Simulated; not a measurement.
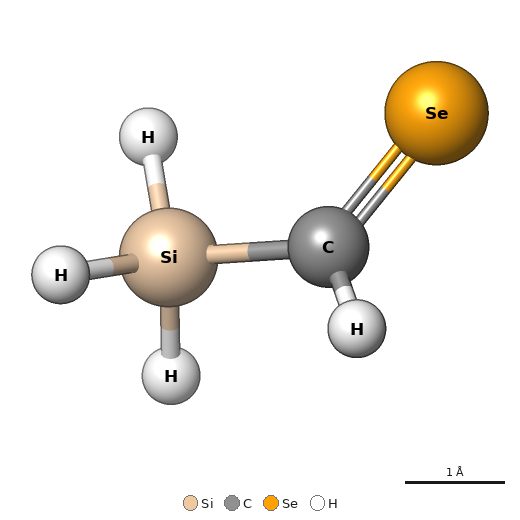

The picture shows the input geometry.

Input file:

```yaml
crystal:
  periodic: [false, false, false]
  atoms:
    - {symbol: Si, position_ang: [-0.611631, 0.482446, -0.177415]}
    - {symbol: C, position_ang: [0.811455, -0.703071, 0.087777]}
    - {symbol: Se, position_ang: [1.692647, -0.857231, 1.596302]}
    - {symbol: H, position_ang: [-1.813488, -0.294686, -0.586673]}
    - {symbol: H, position_ang: [-0.262665, 1.407219, -1.290507]}
    - {symbol: H, position_ang: [-0.874107, 1.237278, 1.068166]}
    - {symbol: H, position_ang: [1.118988, -1.340056, -0.743452]}
basis:
  gaussian: {orbitals: "6-31G*"}
hamiltonian: {xc: {name: PBE}, dispersion: d4}
md: {timestep: 1 fs, n_steps: 20, ensemble: nvt_langevin, temperature: 500, initial_velocities: maxwell_boltzmann, friction: 0.01, seed: 421}
```

Command:

```sh
dft run in.yaml --threads 2 --pin off --events-out ev --progress --plain --max-ram 4352MiB
```

Result (its end):

```
mean field -74304.14939036 eV, -2730.6271249342 hartree, gradient 2.4e-5 eV, S^2 0.000000; 0 other end points of the search recorded, 0 dependent functions left out
the calculation of the forces begins
reference -74304.14942427 eV, -2730.6271261804 hartree; 29, 29 occupied and 48, 48 virtual orbitals, 917 factors
917 factors; their error is unknown
mean field -74304.14939036 eV, -2730.6271249342 hartree, gradient 2.4e-5 eV, S^2 0.000000; 2 other end points of the search recorded, 0 dependent functions left out
the calculation of the forces begins
reference -74304.14942427 eV, -2730.6271261804 hartree; 29, 29 occupied and 48, 48 virtual orbitals, 917 factors
md step    20: t =    20.00 fs  T =   348.4 K  F+E_penalty+E_count = -74304.29341917 eV  E_kin = 0.315229 eV  (57 SCF iters, 3 dispersion substeps)
Total energy: -74304.29345308 eV, -2730.6324191417 hartree
Atom 0 at    -0.687139     0.596870    -0.207778 Å, force     0.869568     0.782097    -0.279026 eV/Å
Atom 1 at     0.765264    -0.569811     0.157405 Å, force    -0.627147     0.808316     1.497350 eV/Å
Atom 2 at     1.755086    -0.881512     1.621717 Å, force    -0.405508     0.183210    -0.510908 eV/Å
Atom 3 at    -1.717955    -0.078049    -1.010938 Å, force    -0.445058    -0.491257    -0.078854 eV/Å
Atom 4 at    -0.111008     1.569933    -1.258051 Å, force    -0.141829    -0.203157     0.526672 eV/Å
Atom 5 at    -1.260557     1.330849     0.951649 Å, force    -0.014639     0.015093     0.130584 eV/Å
Atom 6 at     0.966169    -1.090103    -0.740797 Å, force     0.764613    -1.094303    -1.285818 eV/Å
Dipole moment:    -0.198741     0.023686    -0.230830 e Å
```

Self-consistency was reached.

The run behind this (7 atoms in its input) needed 32 s of wall time on 2 threads of Intel Xeon at 2.7 GHz. The host was shared, so the time is rough. The program was a development build.
